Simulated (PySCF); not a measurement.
# C4H3ClP2: a tour of settings, part 2 of 2

PySCF 2.14.0. Atoms count from 0. The steps go on from the part before.

## 5. Indirect couplings: B3LYP/6-31G

The job: settings as JSON, then the geometry in Å.

```
{"job": {"kind": "j", "xc": "B3LYP", "basis": "6-31G", "scf": {"aux": "def2-universal-jkfit", "damp": 0.2}}, "charge": 0, "multiplicity": 1}
Cl    -2.046782    -2.202978     0.322302
C     -0.757263    -1.034362     0.276506
C     -1.115908     0.298876     0.342980
C     -0.248624     1.371636     0.321363
P      1.483555     1.351733     0.208290
C      1.835018    -0.339568     0.130448
P      0.830937    -1.745148     0.150706
H     -2.175544     0.512977     0.418104
H     -0.691215     2.358889     0.382019
H      2.894709    -0.567400     0.053519
```

Method: B3LYP/6-31G indirect spin-spin coupling, non-relativistic, gas phase.

What it wrote:

```text
damping 0.20 in the first 6 cycles
final grid: 96552 points
cycle   1  E = -1296.9416753696  dE =  1.199e+00  |g| = 3.259e-01  |ddm| = 3.853e+00
cycle   2  E = -1296.9326696465  dE =  9.006e-03  |g| = 3.683e-01  |ddm| = 8.004e-01
cycle   3  E = -1296.8920573321  dE =  4.061e-02  |g| = 5.183e-01  |ddm| = 9.847e-01
cycle   4  E = -1296.7907517242  dE =  1.013e-01  |g| = 7.651e-01  |ddm| = 1.486e+00
cycle   5  E = -1296.5167292028  dE =  2.740e-01  |g| = 1.185e+00  |ddm| = 2.285e+00
cycle   6  E = -1290.9273998344  dE =  5.589e+00  |g| = 3.682e+00  |ddm| = 7.266e+00
cycle   7  E = -1232.3194623471  dE =  5.861e+01  |g| = 6.602e+00  |ddm| = 4.968e+01
cycle   8  E = -1290.7738366529  dE = -5.845e+01  |g| = 3.564e+00  |ddm| = 5.054e+01
cycle   9  E = -1292.8064426393  dE = -2.033e+00  |g| = 2.823e+00  |ddm| = 5.808e+00
cycle  10  E = -1296.4710511727  dE = -3.665e+00  |g| = 1.196e+00  |ddm| = 8.268e+00
cycle  11  E = -1293.7576468254  dE =  2.713e+00  |g| = 2.350e+00  |ddm| = 7.311e+00
cycle  12  E = -1296.8694655675  dE = -3.112e+00  |g| = 5.041e-01  |ddm| = 7.263e+00
cycle  13  E = -1296.9513375394  dE = -8.187e-02  |g| = 2.648e-01  |ddm| = 9.417e-01
cycle  14  E = -1296.9667524347  dE = -1.541e-02  |g| = 1.180e-01  |ddm| = 3.953e-01
cycle  15  E = -1296.9710653814  dE = -4.313e-03  |g| = 6.557e-02  |ddm| = 2.526e-01
cycle  16  E = -1296.9722331442  dE = -1.168e-03  |g| = 2.270e-02  |ddm| = 1.199e-01
cycle  17  E = -1296.9724185141  dE = -1.854e-04  |g| = 5.959e-03  |ddm| = 4.219e-02
cycle  18  E = -1296.9724312049  dE = -1.269e-05  |g| = 1.393e-03  |ddm| = 1.147e-02
cycle  19  E = -1296.9724317695  dE = -5.646e-07  |g| = 4.843e-04  |ddm| = 2.627e-03
cycle  20  E = -1296.9724318352  dE = -6.575e-08  |g| = 1.178e-04  |ddm| = 8.463e-04
cycle  21  E = -1296.9724318401  dE = -4.920e-09  |g| = 1.240e-05  |ddm| = 2.311e-04
cycle  22  E = -1296.9724318402  dE = -5.662e-11  |g| = 4.425e-06  |ddm| = 3.791e-05
converged SCF energy = -1296.9724318402

Indirect spin-spin couplings (Hz)
  i      j    bonds     total        FC       PSO       DSO        SD
  1 C    2 C    1     72.790    78.418    -5.953     0.326         -
  1 C    3 C    2     -3.094    -3.467     0.337     0.036         -
  1 C    4 P    3     32.326    20.149     2.170     0.031     9.976
  1 C    5 C    2     -4.754    -4.640    -0.172     0.058         -
  1 C    6 P    1    -72.552   -44.389   -35.060     0.332     6.565
  1 C    7 H    2     -6.803    -5.820    -0.956    -0.027         -
  1 C    8 H    3     10.902    11.113     0.127    -0.337         -
  1 C    9 H    3     15.019    15.492    -0.100    -0.373         -
  2 C    3 C    1     67.195    72.998    -6.068     0.265         -
  2 C    4 P    2    -14.264   -12.502     1.812    -0.019    -3.556
  2 C    5 C    3     12.469    11.869     0.565     0.035         -
  2 C    6 P    2    -13.874   -12.568     2.006    -0.010    -3.302
  2 C    7 H    1    169.086   167.741     0.190     1.155         -
  2 C    8 H    2     -4.905    -3.659    -1.063    -0.184         -
  2 C    9 H    4     -3.142    -2.933     0.146    -0.355         -
  3 C    4 P    1    -55.929   -26.012   -35.905     0.237     5.752
  3 C    5 C    2     -4.748    -4.659    -0.112     0.023         -
  3 C    6 P    3     23.220    11.348     2.622    -0.001     9.252
  3 C    7 H    2     -3.756    -2.595    -0.963    -0.198         -
  3 C    8 H    1    172.405   171.434    -0.070     1.041         -
  3 C    9 H    3     11.735    12.309    -0.122    -0.452         -
  4 P    5 C    1    -64.332   -32.216   -37.482     0.246     5.120
  4 P    6 P    2    -24.851   -14.751     7.012    -0.063   -17.049
  4 P    7 H    3      6.970     7.752    -0.012    -0.578    -0.192
  4 P    8 H    2     30.646    39.738    -8.033    -0.299    -0.760
  4 P    9 H    2     22.955    32.472    -8.491    -0.251    -0.776
  5 C    6 P    1    -64.909   -31.201   -39.298     0.259     5.331
  5 C    7 H    4     -1.639    -1.529     0.211    -0.321         -
  5 C    8 H    3     11.558    12.111    -0.110    -0.443         -
  5 C    9 H    1    170.674   169.953    -0.361     1.083         -
  6 P    7 H    3      2.364     2.951     0.174    -0.596    -0.165
  6 P    8 H    4     -6.005    -4.811    -0.069    -0.544    -0.581
  6 P    9 H    2     28.387    38.263    -8.816    -0.202    -0.857
  7 H    8 H    3     13.366    13.336    -0.205     0.235         -
  7 H    9 H    5      0.338     1.463     0.555    -1.680         -
```

Wall time 29 s (1 thread of Intel Xeon at 2.70GHz, shared host); peak memory 0.58 GiB.

The basis is not made for couplings: without tight functions at the nuclei these values are rough.

A choice of the couplings up to four bonds, sorted by the number of bonds; isotopes 13C, 1H, 31P:

```
 pair  bonds  J (Hz)  Fermi contact (Hz)  dihedral (°)
C3–H8      1   172.4               171.4             –
C5–H9      1   170.7               170.0             –
C2–H7      1   169.1               167.7             –
C1–C2      1    72.8                78.4             –
C1–P6      1   -72.6               -44.4             –
C2–C3      1    67.2                73.0             –
C5–P6      1   -64.9               -31.2             –
P4–C5      1   -64.3               -32.2             –
C3–P4      1   -55.9               -26.0             –
P4–H8      2    30.6                39.7             –
P6–H9      2    28.4                38.3             –
P4–P6      2   -24.9               -14.8             –
P4–H9      2    23.0                32.5             –
C2–P4      2   -14.3               -12.5             –
C2–P6      2   -13.9               -12.6             –
C1–H7      2    -6.8                -5.8             –
C2–H8      2    -4.9                -3.7             –
C1–C5      2    -4.8                -4.6             –
C1–P4      3    32.3                20.1             –
C3–P6      3    23.2                11.3             –
C1–H9      3    15.0                15.5          -180
H7–H8      3    13.4                13.3             0
C2–C5      3    12.5                11.9             –
C3–H9      3    11.7                12.3           180
C5–H8      3    11.6                12.1          -180
C1–H8      3    10.9                11.1           180
P4–H7      3     7.0                 7.8          -180
P6–H8      4    -6.0                -4.8             –
C2–H9      4    -3.1                -2.9             –
C5–H7      4    -1.6                -1.5             –
```

The spin-dipole term was solved for some atoms only; pairs without it lack that part.

The response was solved for the nuclei of C, H, P alone, so couplings that need other nuclei can be missing.

Quadrupole couplings from the field gradients of the same density:

| atom | isotope | eQq/h (MHz) | η |
| --- | --- | --- | --- |
| Cl0 | 35Cl | -71.5 | 0.11 |

Joined with the shifts from before (PBE0/pcSseg-1, scaled to CDCl3), the couplings predict the line list below for 300 MHz. Couplings to quadrupolar nuclei are left out.

1H NMR δ 10.33 (dd, J = 28.4, 23.0 Hz, 1H), 8.97 (ddd, J = 30.6, 13.4, 6.0 Hz, 1H), 8.11 (ddd, J = 13.4, 7.0, 2.4 Hz, 1H).

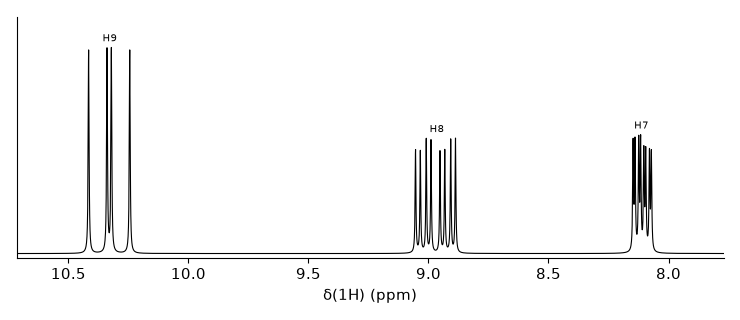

Simulated proton spectrum at 300 MHz, by exact diagonalisation of each spin system; lines 1.2 Hz wide, exchangeable protons uncoupled.

## 6. Ultraviolet spectrum: BLYP/def2-SVPD

Settings changed since step 5:

```diff
@@ -1,2 +1,2 @@
-{"job": {"kind": "j", "xc": "B3LYP", "basis": "6-31G", "scf": {"aux": "def2-universal-jkfit", "damp": 0.2}}, "charge": 0, "multiplicity": 1}
+{"job": {"kind": "uv", "xc": "BLYP", "basis": "def2-SVPD", "nstates": 3, "ntriplets": 2, "tda": true, "scf": {"aux": "sto-3g", "max_cycle": 70}}, "charge": 0, "multiplicity": 1}
 Cl    -2.046782    -2.202978     0.322302
```

With the program's defaults for keys left out, this is: TDA BLYP/def2-SVPD, vertical, gas phase, core orbitals frozen in the response.

What it wrote:

```text
final grid: 96552 points
cycle   1  E = -1303.7293850881  dE =  6.418e-01  |g| = 3.243e-01  |ddm| = 1.218e+01
cycle   2  E = -1303.6798653539  dE =  4.952e-02  |g| = 5.291e-01  |ddm| = 2.828e+00
cycle   3  E = -1303.7571496801  dE = -7.728e-02  |g| = 1.351e-01  |ddm| = 2.236e+00
cycle   4  E = -1303.7591592778  dE = -2.010e-03  |g| = 1.075e-01  |ddm| = 6.043e-01
cycle   5  E = -1303.7638059745  dE = -4.647e-03  |g| = 3.217e-02  |ddm| = 3.932e-01
cycle   6  E = -1303.7641251523  dE = -3.192e-04  |g| = 8.177e-03  |ddm| = 1.458e-01
cycle   7  E = -1303.7641432750  dE = -1.812e-05  |g| = 4.155e-03  |ddm| = 3.954e-02
cycle   8  E = -1303.7641496039  dE = -6.329e-06  |g| = 1.502e-03  |ddm| = 1.380e-02
cycle   9  E = -1303.7641503177  dE = -7.138e-07  |g| = 4.998e-04  |ddm| = 4.934e-03
cycle  10  E = -1303.7641503876  dE = -6.992e-08  |g| = 1.852e-04  |ddm| = 1.624e-03
cycle  11  E = -1303.7641503974  dE = -9.827e-09  |g| = 4.438e-05  |ddm| = 6.436e-04
cycle  12  E = -1303.7641503980  dE = -5.844e-10  |g| = 2.112e-05  |ddm| = 2.162e-04
converged SCF energy = -1303.7641503980

Static polarisability (au): isotropic 102.382, principal 58.951 103.427 144.767

Singlet excitations
state   eV       nm        f      main configurations
  1   3.9774    311.7   0.00404   H->L+1 0.51, H-1->L 0.38, H->L 0.09
  2   4.4526    278.5   0.14761   H->L 0.74, H-1->L+1 0.09
  3   4.7304    262.1   0.01856   H-2->L 0.97

Triplet excitations (Tamm-Dancoff, eV): 3.0199 3.6129
```

It took 33 s on 1 thread of Intel Xeon at 2.70GHz, shared host; peak memory 0.51 GiB.

It converged, yet the result is unsound: the fitting basis sto-3g is not made for Coulomb and exchange fitting here. Its HOMO lies at -5.49 eV, against -7.24 eV in step 3 (PBE0/def2-SVPD), a different level, so the two don't compare directly.

## 7. Outcome

What follows sums up all 2 parts.

```
                                   quantity                                            value
     13C shifts against TMS (PBE0/pcSseg-1)                   197.4, 183.2, 164.2, 140.5 ppm
      1H shifts against TMS (PBE0/pcSseg-1)                            10.84, 9.40, 8.49 ppm
    35Cl shifts against HCl (PBE0/pcSseg-1)                                          323 ppm
   31P shifts against H3PO4 (PBE0/pcSseg-1)                                 263.5, 250.5 ppm
            lowest singlet (PBE0/def2-SVPD)                      4.04 eV (307 nm), f = 0.018
   brightest single state of those computed                      state 4, 4.44 eV, f = 0.134
                             lowest triplet                                          2.71 eV
largest coupling of the table (B3LYP/6-31G)                          1J(C,H) C3–H8, 172.4 Hz
              property runs in this session  5, of which 1 failed and 1 gave unsound results
```

Single values in the summary come from the first run of each kind that ended normally (PBE0/pcSseg-1; PBE0/def2-SVPD; B3LYP/6-31G), which need not be the best level. At PBE0/pcSseg-1: Shielding is most anisotropic at P4 (span 817 ppm, paramagnetic term -899 ppm). NICS(1)zz of -24 ppm above the planar ring from C1 marks a diatropic (aromatic) ring current. The first singlet state (HOMO→LUMO+1 0.48, HOMO→LUMO 0.28) lies at 4.04 eV and is weak; of the 6 states computed, the strongest absorption comes from state 4 at 4.44 eV. The lowest triplet lies 1.33 eV below the lowest singlet (triplets in Tamm-Dancoff, singlets in full TDDFT). Of the pairs tabulated at B3LYP/6-31G, C3–H8 couples most strongly (172.4 Hz; Fermi contact 171.4 Hz). Couplings from bases without tight functions are rough.
